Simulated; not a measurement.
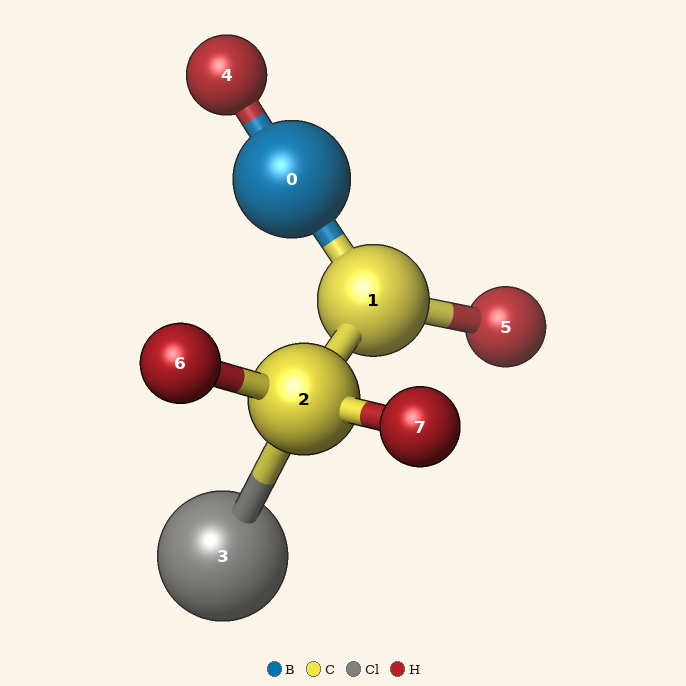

Starting geometry of the run. Atoms are numbered from 0, in the order of the input.

Input:

```yaml
crystal:
  periodic: [false, false, false]
  atoms:
    - {symbol: B, position_ang: [-0.444246, 0.770699, -0.760737]}
    - {symbol: C, position_ang: [0.189697, -0.073088, -0.535279]}
    - {symbol: C, position_ang: [0.211004, -0.179973, 0.649466]}
    - {symbol: Cl, position_ang: [-0.750449, -1.631986, 0.739467]}
    - {symbol: H, position_ang: [-0.963171, 1.483530, -0.978847]}
    - {symbol: H, position_ang: [0.746940, -0.744842, -1.327419]}
    - {symbol: H, position_ang: [-0.270068, 0.566177, 1.414483]}
    - {symbol: H, position_ang: [1.280291, -0.190517, 0.798867]}
basis:
  gaussian: {orbitals: def2-SVP}
hamiltonian: {xc: pbe, dispersion: d4}
relax: {f_tol: 0.03, max_steps: 250}
```

Command:

```sh
dft run in.yaml --threads 2 --pin off --events-out ev --progress --plain --max-ram 4352MiB
```

Result (its end):

```
897 factors; their error is unknown
mean field -15320.72604910 eV, -563.0262975434 hartree, gradient 1.1e-5 eV, S^2 0.000000; 1 other end points of the search recorded, 0 dependent functions left out
the calculation of the forces begins
reference -15320.72608129 eV, -563.0262987262 hartree; 19, 19 occupied and 61, 61 virtual orbitals, 897 factors
Total energy: -15320.87618406 eV, -563.0318149013 hartree
Atom 0 at    -0.587478     1.115275    -1.123047 Å, force     0.004398     0.000593     0.001412 eV/Å
Atom 1 at     0.128925     0.046236    -0.579935 Å, force    -0.006980    -0.004098    -0.003478 eV/Å
Atom 2 at     0.290495    -0.389419     0.837175 Å, force     0.000425     0.004979     0.003796 eV/Å
Atom 3 at    -0.514836    -2.003186     1.172362 Å, force     0.000760     0.000780    -0.001873 eV/Å
Atom 4 at    -1.167490     2.030765    -1.627427 Å, force    -0.001054    -0.001046     0.000344 eV/Å
Atom 5 at     0.646755    -0.579672    -1.337927 Å, force     0.001434     0.001489     0.001125 eV/Å
Atom 6 at    -0.150476     0.325153     1.555854 Å, force     0.001280    -0.001183    -0.001686 eV/Å
Atom 7 at     1.354103    -0.545152     1.102947 Å, force    -0.000262    -0.001514     0.000359 eV/Å
Dipole moment:     0.114355     0.427518    -0.175234 e Å
```

The run behind this (8 atoms in its input) took 16 s of wall time on 2 threads of Arm Neoverse V2. The host was shared, and the program was a development build.
